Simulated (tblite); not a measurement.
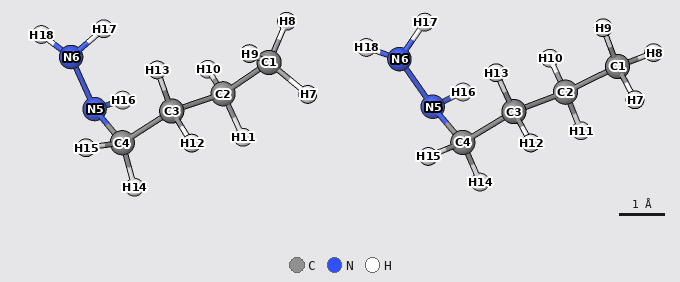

Two geometries of C4H12N2, drawn at one scale. One is the start of a relaxation, the other its converged end. Style: ball-and-stick. Shown at a tilt.

All numbers below come from GFN2-xTB geometry optimisation, gas phase in tblite 0.8.0. 

Q: Which of the two is the end point?

A: The right one is the relaxed one. The largest move after the best rigid fit is that of H8, 0.94 Å. Largest moves by element: H 0.94 Å, N 0.27 Å, C 0.21 Å. Near-neighbour distances that change, for instance: C3–C4 1.481 → 1.537 Å, C1–H7 1.131 → 1.088 Å, C1–C2 1.484 → 1.524 Å, C2–H11 1.124 → 1.093 Å. Bond angles that change, for instance: C1–C2–H10 115.1° → 108.7°, N5–N6–H18 113.8° → 108.1°, C3–C4–H14 115.1° → 109.6°. Groups turn about C1–C2 by about 50°. After 102 geometry steps the energy has fallen by 58.2 kJ/mol.
